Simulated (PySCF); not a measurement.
# C2H8O2Si: core binding energies at several levels of theory

How much do the core binding energies of C2H8O2Si (`CO[Si@@H](C)O`) depend on the level of theory, and what does each level cost?

Programs: PySCF 2.14.0, with density-fitted response routines of our own. Each step states its level of theory. These are calculated values for one molecule in the gas phase, unless marked as measured. Atoms are numbered from 0 throughout.

### Step 1. The starting structure

13 atoms, charge 0, multiplicity 1; geometry from: GFN2-xTB. The atoms were then displaced at random by about 0.01 Å, so the start is not that level's minimum.

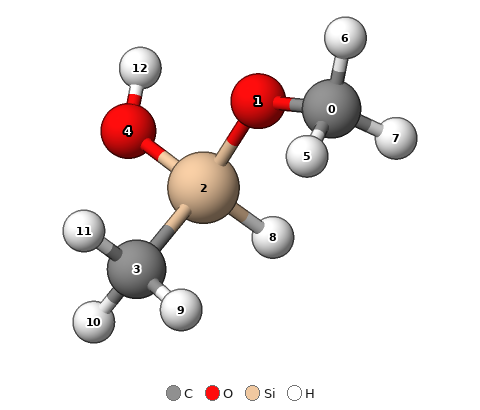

As it starts; carbon grey, oxygen red, silicon light orange, hydrogen white, atoms numbered; sticks join atoms by distance.

### Step 2. Optimising the geometry at PBE0-D3(BJ)/def2-SVP

The job: settings as JSON, then the geometry in Å.

```
{"job": {"xc": "PBE0", "basis": "def2-SVP", "d3": "d3bj", "grid": 1, "shake": 0.01, "kind": "geom"}, "charge": 0, "multiplicity": 1}
C      1.620520    -1.223900     0.278040
O      1.046990     0.051240     0.536420
Si    -0.150450     0.823870    -0.291640
C     -1.751220    -0.097230    -0.276630
O     -0.335930     2.202860     0.526710
H      0.821390    -1.962770     0.232270
H      2.310430    -1.437700     1.075650
H      2.149320    -1.187220    -0.684910
H      0.317560     1.100780    -1.633870
H     -1.720720    -1.048210    -0.793470
H     -2.572660     0.483180    -0.739760
H     -2.103170    -0.309710     0.749500
H      0.373750     2.587940     1.011360
```

Launch:

```sh
OMP_NUM_THREADS=1 python probes_run.py task.json out
```

This one command runs all jobs of the session in turn.

What it wrote:

```text
step   0  E = -520.40349616  max force = 0.032741
step   1  E = -520.40934906  max force = 0.004338
step   2  E = -520.40959787  max force = 0.001771
step   3  E = -520.40967455  max force = 0.001254
step   4  E = -520.40975614  max force = 0.001279
step   5  E = -520.40981888  max force = 0.001176
step   6  E = -520.40988413  max force = 0.001064
step   7  E = -520.40993043  max force = 0.001063
step   8  E = -520.40995163  max force = 0.000784
step   9  E = -520.40995848  max force = 0.000280
optimisation converged
```

It took 76 s on 1 thread of Arm Neoverse N1, shared host; peak memory 0.48 GiB.

Relaxation path:

```
step  energy from step 0 (eV)  largest force component (eV/Å)
   0                   0.0000                          1.6836
   1                  -0.1593                          0.2231
   2                  -0.1660                          0.0911
   3                  -0.1681                          0.0645
   4                  -0.1703                          0.0658
   5                  -0.1720                          0.0605
   6                  -0.1738                          0.0547
   7                  -0.1751                          0.0547
   8                  -0.1757                          0.0403
   9                  -0.1758                          0.0144
```

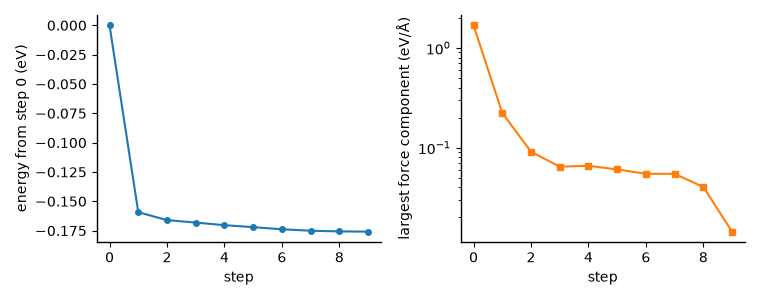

Energy and largest force along the relaxation.

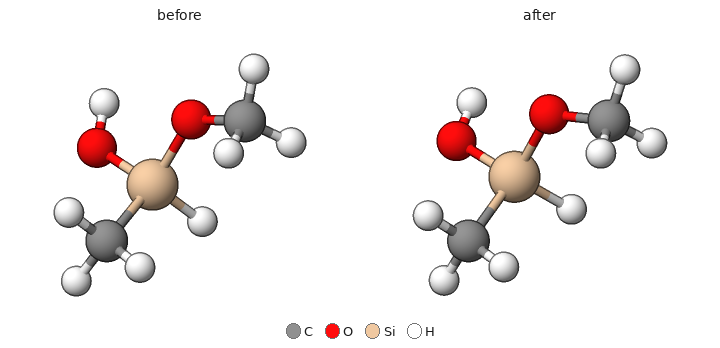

Before and after, at one scale.

Close pairs (by a distance rule), those that changed most:

```
  bond  before (Å)  after (Å)  change (Å)
Si2–H8       1.448      1.500      +0.052
Si2–O4       1.614      1.655      +0.041
 C0–O1       1.422      1.397      -0.025
 C0–H6       1.076      1.101      +0.025
O4–H12       0.942      0.961      +0.020
 C3–H9       1.083      1.101      +0.019
O1–Si2       1.648      1.665      +0.017
 C0–H5       1.089      1.106      +0.017
```

The final coordinates are the input of the step that follows.

```
                         at the end point                value
  point group (found at 0.08 Å tolerance)                   C1
rotational constants (GHz, main isotopes)  5.801, 2.870, 2.129
                        dipole moment (D)                 1.34
```

### Step 3. Core holes by ΔSCF: SCAN, X2C

The job: settings as JSON, then the geometry in Å.

```
{"job": {"kind": "xps"}, "charge": 0, "multiplicity": 1}
C      1.358900    -0.972383     0.336931
O      0.712264     0.174251     0.803150
Si    -0.357455     1.090164    -0.085947
C     -2.023592     0.286212    -0.237224
O     -0.582969     2.512433     0.730053
H      0.664429    -1.825857     0.222990
H      2.133651    -1.268934     1.061299
H      1.854424    -0.808597    -0.639155
H      0.268033     1.313598    -1.431008
H     -1.954289    -0.675221    -0.769846
H     -2.722622     0.931878    -0.790587
H     -2.445842     0.097918     0.761904
H      0.211588     2.993220     0.978645
```

Method: delta-SCF UKS SCAN, pcX-2 on the ionised atom, pcseg-1 elsewhere, spin-free X2C.

What it wrote:

```text
ground state, core basis on atom 0 (C), 145 functions
  cycle   1  E = -521.41389435  |g| = 9.39e-01
  cycle   2  E = -521.04775964  |g| = 1.64e+00
  cycle   3  E = -521.58416681  |g| = 1.68e-01
  cycle   4  E = -521.58997220  |g| = 5.92e-02
  cycle   5  E = -521.59082810  |g| = 1.68e-02
  cycle   6  E = -521.59087116  |g| = 8.94e-03
  cycle   7  E = -521.59088688  |g| = 1.08e-03
  cycle   8  E = -521.59088689  |g| = 2.12e-04
  E(ground) = -521.63394035 Eh
hole in C 1s of atom 0
  cycle   1  E = -510.29755008  |g| = 1.50e+00
  cycle   2  E = -507.81641645  |g| = 2.54e+00
  cycle   3  E = -510.49837781  |g| = 9.18e-01
  cycle   4  E = -510.79214970  |g| = 3.78e-01
  cycle   5  E = -510.83818777  |g| = 1.35e-01
  cycle   6  E = -510.84360623  |g| = 5.75e-02
  cycle   7  E = -510.84483121  |g| = 1.35e-02
  cycle   8  E = -510.84491031  |g| = 4.36e-03
  cycle   9  E = -510.84492450  |g| = 1.72e-03
  cycle  10  E = -510.84492615  |g| = 1.01e-03
  cycle  11  E = -510.84492688  |g| = 4.53e-04
  E(ion) = -510.88691765 Eh   <S^2> = 0.7713   hole on atom = 1.000   binding energy = 292.441 eV
ground state, core basis on atom 1 (O), 145 functions
  cycle   1  E = -521.62254539  |g| = 9.84e-02
  cycle   2  E = -521.62186877  |g| = 7.35e-02
  cycle   3  E = -521.62223576  |g| = 5.98e-02
  cycle   4  E = -521.62284552  |g| = 5.35e-03
  cycle   5  E = -521.62285483  |g| = 1.03e-03
  cycle   6  E = -521.62285379  |g| = 2.70e-04
  E(ground) = -521.66361146 Eh
hole in O 1s of atom 1
  cycle   1  E = -501.02784767  |g| = 2.23e+00
  cycle   2  E = -500.52615310  |g| = 2.24e+00
  cycle   3  E = -501.78873000  |g| = 4.50e-01
  cycle   4  E = -501.81885524  |g| = 2.95e-01
  cycle   5  E = -501.85088243  |g| = 7.33e-02
  cycle   6  E = -501.85277573  |g| = 1.80e-02
  cycle   7  E = -501.85293287  |g| = 5.38e-03
  cycle   8  E = -501.85294766  |g| = 1.25e-03
  cycle   9  E = -501.85294861  |g| = 5.13e-04
  cycle  10  E = -501.85294894  |g| = 1.66e-04
  E(ion) = -501.89455714 Eh   <S^2> = 0.7617   hole on atom = 1.000   binding energy = 537.943 eV
ground state, core basis on atom 2 (Si), 156 functions
  cycle   1  E = -521.69898481  |g| = 2.99e-01
  cycle   2  E = -521.69704574  |g| = 1.38e-01
  cycle   3  E = -521.69569732  |g| = 1.57e-01
  cycle   4  E = -521.70023487  |g| = 1.89e-02
  cycle   5  E = -521.70029297  |g| = 2.92e-03
  cycle   6  E = -521.70029461  |g| = 9.03e-04
  cycle   7  E = -521.70029291  |g| = 2.11e-04
  E(ground) = -521.70207665 Eh
hole in Si 1s of atom 2
  cycle   1  E = -452.75500327  |g| = 4.35e+00
  cycle   2  E = -452.83288536  |g| = 2.19e+00
  cycle   3  E = -453.37685838  |g| = 9.37e-01
  cycle   4  E = -453.74094249  |g| = 3.95e-01
  cycle   5  E = -453.78961513  |g| = 1.42e-01
  cycle   6  E = -453.79858286  |g| = 3.04e-02
  cycle   7  E = -453.79873928  |g| = 2.36e-02
  cycle   8  E = -453.79895252  |g| = 6.83e-03
  cycle   9  E = -453.79896934  |g| = 2.21e-03
  cycle  10  E = -453.79897116  |g| = 2.54e-04
  E(ion) = -453.80809775 Eh   <S^2> = 0.7520   hole on atom = 1.000   binding energy = 1847.489 eV
hole in Si 2p of atom 2
  cycle   1  E = -517.42058232  |g| = 1.24e+00
  cycle   2  E = -517.27185060  |g| = 1.16e+00
  cycle   3  E = -517.67124058  |g| = 3.87e-01
  cycle   4  E = -517.72871892  |g| = 1.42e-01
  cycle   5  E = -517.73532570  |g| = 4.58e-02
  cycle   6  E = -517.73623709  |g| = 1.50e-02
  cycle   7  E = -517.73631300  |g| = 7.39e-03
  cycle   8  E = -517.73632989  |g| = 2.89e-03
  cycle   9  E = -517.73633373  |g| = 3.16e-04
  E(ion) = -517.74873574 Eh   <S^2> = 0.7520   hole on atom = 1.003   binding energy = 107.576 eV
  2p3/2 = 107.406 eV   2p1/2 = 108.032 eV
ground state, core basis on atom 3 (C), 145 functions
  cycle   1  E = -521.58971138  |g| = 6.52e-02
  cycle   2  E = -521.58957940  |g| = 4.40e-02
  cycle   3  E = -521.58982919  |g| = 2.86e-02
  cycle   4  E = -521.58997528  |g| = 6.48e-03
  cycle   5  E = -521.58998663  |g| = 1.00e-03
  cycle   6  E = -521.58998639  |g| = 3.19e-04
  E(ground) = -521.63332330 Eh
hole in C 1s of atom 3
  cycle   1  E = -510.36286625  |g| = 1.50e+00
  cycle   2  E = -509.85756454  |g| = 1.70e+00
  cycle   3  E = -510.88171858  |g| = 3.32e-01
  cycle   4  E = -510.90253485  |g| = 2.40e-01
  cycle   5  E = -510.92372966  |g| = 4.72e-02
  cycle   6  E = -510.92441948  |g| = 1.69e-02
  cycle   7  E = -510.92449810  |g| = 9.73e-03
  cycle   8  E = -510.92453464  |g| = 2.07e-03
  cycle   9  E = -510.92453863  |g| = 8.82e-04
  cycle  10  E = -510.92453804  |g| = 4.10e-04
  E(ion) = -510.96661069 Eh   <S^2> = 0.7666   hole on atom = 1.000   binding energy = 290.256 eV
ground state, core basis on atom 4 (O), 145 functions
  cycle   1  E = -521.62261509  |g| = 9.89e-02
  cycle   2  E = -521.62204150  |g| = 7.20e-02
  cycle   3  E = -521.62241943  |g| = 5.53e-02
  cycle   4  E = -521.62292389  |g| = 4.97e-03
  cycle   5  E = -521.62293057  |g| = 1.59e-03
  cycle   6  E = -521.62293074  |g| = 3.37e-04
  E(ground) = -521.66325010 Eh
hole in O 1s of atom 4
  cycle   1  E = -501.02417091  |g| = 2.22e+00
  cycle   2  E = -499.37372280  |g| = 2.53e+00
  cycle   3  E = -501.55231572  |g| = 8.08e-01
  cycle   4  E = -501.73360607  |g| = 5.08e-01
  cycle   5  E = -501.82382588  |g| = 1.51e-01
  cycle   6  E = -501.83198408  |g| = 4.52e-02
  cycle   7  E = -501.83295461  |g| = 9.29e-03
  cycle   8  E = -501.83299855  |g| = 2.52e-03
  cycle   9  E = -501.83300234  |g| = 9.55e-04
  cycle  10  E = -501.83300303  |g| = 4.30e-04
  E(ion) = -501.87376994 Eh   <S^2> = 0.7615   hole on atom = 1.000   binding energy = 538.499 eV
```

Run time: 66 s. Hardware: 1 thread of Arm Neoverse N1, shared host; peak memory 0.57 GiB.

The holes in one table. −ε is the ground-state orbital energy:

```
       hole  stands for                  environment  ΔSCF (eV; 2p as the shell's mean)  −ε (eV)   ⟨S²⟩
  C1s on C0          C0    methyl carbon bonded to O                             292.44    275.0  0.771
  O1s on O1          O1       oxygen bonded to C, Si                             537.94    516.4  0.762
Si1s on Si2         Si2  silicon bonded to C, 2 O, H                            1847.49   1793.9  0.752
Si2p on Si2         Si2  silicon bonded to C, 2 O, H                             107.61     96.6  0.752
  C1s on C3          C3   methyl carbon bonded to Si                             290.26    273.1  0.767
  O1s on O4          O4       oxygen bonded to Si, H                             538.50    516.5  0.761
```

With the spin-orbit splitting: Si2 2p3/2 107.41, 2p1/2 108.03 eV. The table gives each 2p level as the mean over the whole 2p shell (two parts 2p3/2, one part 2p1/2), which differs a little from the single hole in the log.

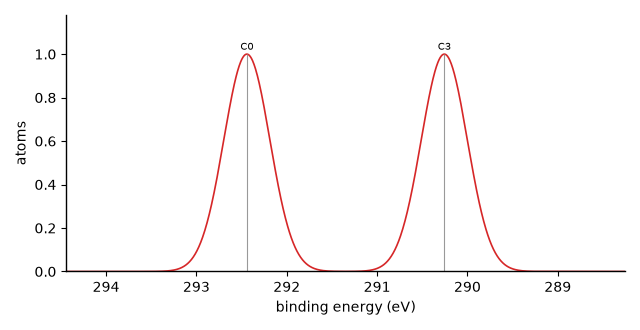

The C1s photoelectron lines, weighted by the number of atoms. Lines are broadened to a width of 0.60 eV (Gaussian).

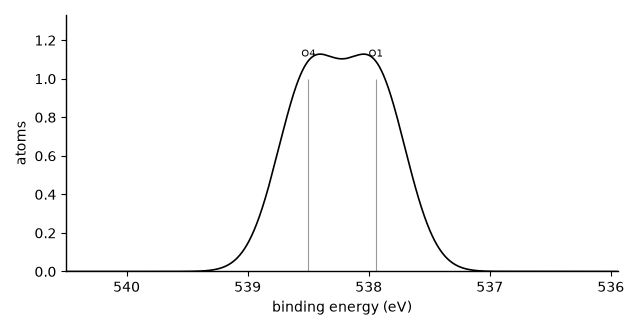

The O1s photoelectron lines, weighted by the number of atoms. Lines are broadened to a width of 0.60 eV (Gaussian).

### Step 4. X-ray photoelectron lines: B3LYP, X2C

The job, as its differences from that of step 3:

```diff
@@ -1,2 +1,2 @@
-{"job": {"kind": "xps"}, "charge": 0, "multiplicity": 1}
+{"job": {"kind": "xps", "xc": "B3LYP"}, "charge": 0, "multiplicity": 1}
 C      1.358900    -0.972383     0.336931
```

Method: delta-SCF UKS B3LYP, pcX-2 on the ionised atom, pcseg-1 elsewhere, spin-free X2C.

What it wrote:

```text
ground state, core basis on atom 0 (C), 145 functions
  cycle   1  E = -521.55509022  |g| = 9.38e-01
  cycle   2  E = -521.26686391  |g| = 1.54e+00
  cycle   3  E = -521.72181361  |g| = 1.11e-01
  cycle   4  E = -521.72400094  |g| = 5.23e-02
  cycle   5  E = -521.72466489  |g| = 9.47e-03
  cycle   6  E = -521.72467705  |g| = 5.21e-03
  cycle   7  E = -521.72468173  |g| = 4.36e-04
  E(ground) = -521.72455945 Eh
hole in C 1s of atom 0
  cycle   1  E = -510.43338359  |g| = 1.50e+00
  cycle   2  E = -509.42023231  |g| = 2.05e+00
  cycle   3  E = -510.87947196  |g| = 4.87e-01
  cycle   4  E = -510.92796609  |g| = 3.57e-01
  cycle   5  E = -510.97336429  |g| = 5.65e-02
  cycle   6  E = -510.97458805  |g| = 1.38e-02
  cycle   7  E = -510.97466699  |g| = 5.79e-03
  cycle   8  E = -510.97468138  |g| = 1.91e-03
  cycle   9  E = -510.97468399  |g| = 6.67e-04
  cycle  10  E = -510.97468444  |g| = 3.50e-04
  E(ion) = -510.97460443 Eh   <S^2> = 0.7609   hole on atom = 1.000   binding energy = 292.521 eV
ground state, core basis on atom 1 (O), 145 functions
  cycle   1  E = -521.75492636  |g| = 6.84e-02
  cycle   2  E = -521.75471098  |g| = 4.62e-02
  cycle   3  E = -521.75485983  |g| = 3.58e-02
  cycle   4  E = -521.75506987  |g| = 2.22e-03
  cycle   5  E = -521.75507124  |g| = 5.88e-04
  cycle   6  E = -521.75507099  |g| = 1.34e-04
  E(ground) = -521.75493158 Eh
hole in O 1s of atom 1
  cycle   1  E = -501.17487067  |g| = 2.24e+00
  cycle   2  E = -500.79896574  |g| = 2.19e+00
  cycle   3  E = -501.95802862  |g| = 3.44e-01
  cycle   4  E = -501.97993917  |g| = 1.93e-01
  cycle   5  E = -501.99337728  |g| = 4.26e-02
  cycle   6  E = -501.99398152  |g| = 1.00e-02
  cycle   7  E = -501.99403003  |g| = 2.08e-03
  cycle   8  E = -501.99403244  |g| = 6.03e-04
  cycle   9  E = -501.99403222  |g| = 2.73e-04
  E(ion) = -501.99410260 Eh   <S^2> = 0.7568   hole on atom = 1.000   binding energy = 537.720 eV
ground state, core basis on atom 2 (Si), 156 functions
  cycle   1  E = -521.80566610  |g| = 1.76e-01
  cycle   2  E = -521.80528846  |g| = 8.68e-02
  cycle   3  E = -521.80557055  |g| = 7.03e-02
  cycle   4  E = -521.80643576  |g| = 1.32e-02
  cycle   5  E = -521.80646370  |g| = 1.60e-03
  cycle   6  E = -521.80646403  |g| = 4.55e-04
  E(ground) = -521.80628997 Eh
hole in Si 1s of atom 2
  cycle   1  E = -452.89773442  |g| = 4.39e+00
  cycle   2  E = -453.17638208  |g| = 2.06e+00
  cycle   3  E = -453.69360922  |g| = 7.76e-01
  cycle   4  E = -453.91416335  |g| = 3.46e-01
  cycle   5  E = -453.95495891  |g| = 9.98e-02
  cycle   6  E = -453.95942659  |g| = 1.58e-02
  cycle   7  E = -453.95950406  |g| = 8.90e-03
  cycle   8  E = -453.95953411  |g| = 2.36e-03
  cycle   9  E = -453.95953661  |g| = 3.65e-04
  E(ion) = -453.95937637 Eh   <S^2> = 0.7516   hole on atom = 1.000   binding energy = 1846.209 eV
hole in Si 2p of atom 2
  cycle   1  E = -517.53289200  |g| = 1.24e+00
  cycle   2  E = -517.50118641  |g| = 1.05e+00
  cycle   3  E = -517.81460962  |g| = 2.99e-01
  cycle   4  E = -517.84744318  |g| = 1.08e-01
  cycle   5  E = -517.85133726  |g| = 3.10e-02
  cycle   6  E = -517.85176654  |g| = 7.93e-03
  cycle   7  E = -517.85179275  |g| = 1.84e-03
  cycle   8  E = -517.85179382  |g| = 8.77e-04
  cycle   9  E = -517.85179446  |g| = 1.62e-04
  E(ion) = -517.85165228 Eh   <S^2> = 0.7520   hole on atom = 1.002   binding energy = 107.611 eV
  2p3/2 = 107.443 eV   2p1/2 = 108.065 eV
ground state, core basis on atom 3 (C), 145 functions
  cycle   1  E = -521.72377869  |g| = 4.77e-02
  cycle   2  E = -521.72370458  |g| = 3.31e-02
  cycle   3  E = -521.72385177  |g| = 2.01e-02
  cycle   4  E = -521.72392736  |g| = 3.12e-03
  cycle   5  E = -521.72393012  |g| = 5.28e-04
  cycle   6  E = -521.72393056  |g| = 1.70e-04
  E(ground) = -521.72369933 Eh
hole in C 1s of atom 3
  cycle   1  E = -510.49957317  |g| = 1.51e+00
  cycle   2  E = -510.10446976  |g| = 1.64e+00
  cycle   3  E = -511.02658019  |g| = 2.62e-01
  cycle   4  E = -511.04518391  |g| = 1.51e-01
  cycle   5  E = -511.05349449  |g| = 2.50e-02
  cycle   6  E = -511.05372664  |g| = 7.35e-03
  cycle   7  E = -511.05374666  |g| = 2.95e-03
  cycle   8  E = -511.05375116  |g| = 8.76e-04
  cycle   9  E = -511.05375210  |g| = 4.95e-04
  E(ion) = -511.05348957 Eh   <S^2> = 0.7594   hole on atom = 1.000   binding energy = 290.351 eV
ground state, core basis on atom 4 (O), 145 functions
  cycle   1  E = -521.75517221  |g| = 6.79e-02
  cycle   2  E = -521.75503323  |g| = 4.03e-02
  cycle   3  E = -521.75511061  |g| = 3.41e-02
  cycle   4  E = -521.75530287  |g| = 2.07e-03
  cycle   5  E = -521.75530142  |g| = 7.42e-04
  cycle   6  E = -521.75530189  |g| = 1.20e-04
  E(ground) = -521.75500585 Eh
hole in O 1s of atom 4
  cycle   1  E = -501.17032528  |g| = 2.23e+00
  cycle   2  E = -500.90033049  |g| = 2.10e+00
  cycle   3  E = -501.94153415  |g| = 3.22e-01
  cycle   4  E = -501.95618096  |g| = 2.06e-01
  cycle   5  E = -501.97222109  |g| = 3.64e-02
  cycle   6  E = -501.97264273  |g| = 1.20e-02
  cycle   7  E = -501.97271353  |g| = 2.11e-03
  cycle   8  E = -501.97271557  |g| = 6.45e-04
  cycle   9  E = -501.97271582  |g| = 3.10e-04
  E(ion) = -501.97235211 Eh   <S^2> = 0.7566   hole on atom = 1.000   binding energy = 538.313 eV
```

Wall time 77 s (1 thread of Arm Neoverse N1, shared host); peak memory 0.64 GiB.

The holes in one table. −ε is the ground-state orbital energy:

```
       hole  stands for                  environment  ΔSCF (eV; 2p as the shell's mean)  −ε (eV)   ⟨S²⟩
  C1s on C0          C0    methyl carbon bonded to O                             292.52    278.3  0.761
  O1s on O1          O1       oxygen bonded to C, Si                             537.72    520.6  0.757
Si1s on Si2         Si2  silicon bonded to C, 2 O, H                            1846.21   1803.5  0.752
Si2p on Si2         Si2  silicon bonded to C, 2 O, H                             107.65     99.2  0.752
  C1s on C3          C3   methyl carbon bonded to Si                             290.35    276.5  0.759
  O1s on O4          O4       oxygen bonded to Si, H                             538.31    520.7  0.757
```

With the spin-orbit splitting: Si2 2p3/2 107.44, 2p1/2 108.07 eV. The table gives each 2p level as the mean over the whole 2p shell (two parts 2p3/2, one part 2p1/2), which differs a little from the single hole in the log.

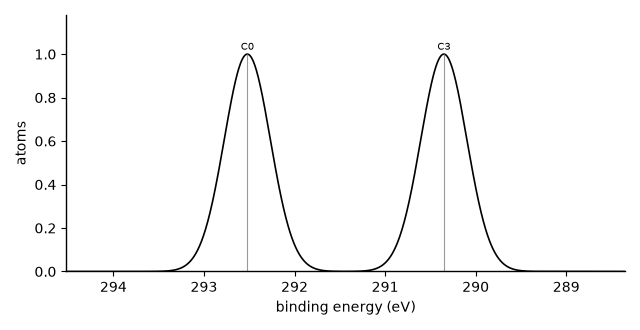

The C1s photoelectron lines, weighted by the number of atoms. Lines are broadened to a width of 0.60 eV (Gaussian).

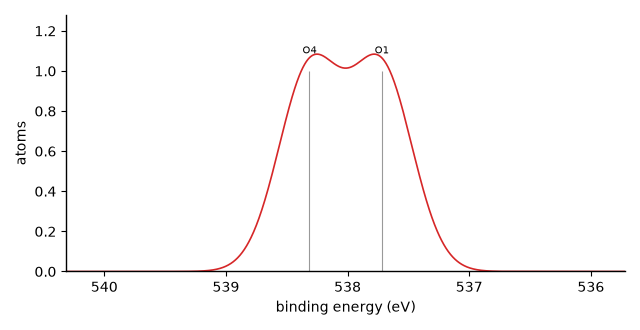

The O1s photoelectron lines, weighted by the number of atoms. Lines are broadened to a width of 0.60 eV (Gaussian).

(Continued in part 2 of 4.)
